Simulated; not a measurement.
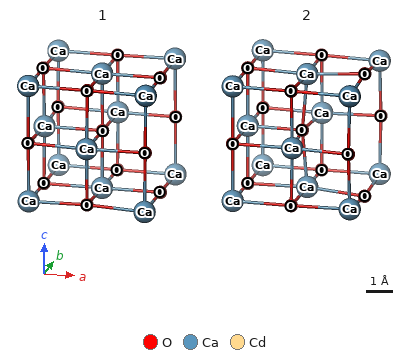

Two geometries of a defect cell of composition O32Ca30Cd, drawn at one scale. One is the start of a relaxation, the other its converged end. A ball-and-stick model of the atoms within 4.2 Å of the atom that moves most (axes of the cell of the calculation (origin shifted)), seen slightly off an axis.

The calculation used DFT, PBEsol, PAW, plane waves. Settings: plane-wave cutoff 420 eV; k-point mesh 1 × 1 × 1; mesh shifted by (0.25, 0.25, 0.25); no spin polarisation; atoms relaxed in a fixed cell; force threshold 0.03 eV/Å; at most 80 steps.

Which of the two is the end point?

Structure 2 is the relaxed one. Over 4 geometry steps the energy falls by 1.285 eV per cell of the calculation. Largest force component: 1.4 eV/Å at the start, 0.01 eV/Å at the end. The atom that moves furthest is an O atom (0.18 Å along −a). By element the largest moves are O 0.18 Å, Ca 0.12 Å, Cd 0.01 Å. The cell doesn't change. Some distances before and after: Ca–O 2.371 → 2.226 Å, Ca–O 2.462 → 2.352 Å, Ca–Ca 3.398 → 3.317 Å, Ca–O 2.316 → 2.384 Å. Bond angles that change, for instance: Ca–O–Ca 179.7° → 170.2°, Ca–O–Ca 179.1° → 170.2°, Ca–O–Ca 89.1° → 94.9°.

The PBEsol relaxation behind this (63 atoms in its input) took 61 s (wall time) on 7 threads of Arm Neoverse V2. The command was `dft run in.yaml --threads 7 --pin off --max-ram 13300MiB --runs-dir r --events-out ev --progress --plain`. The host was shared, so the time is rough. The program was a development build.
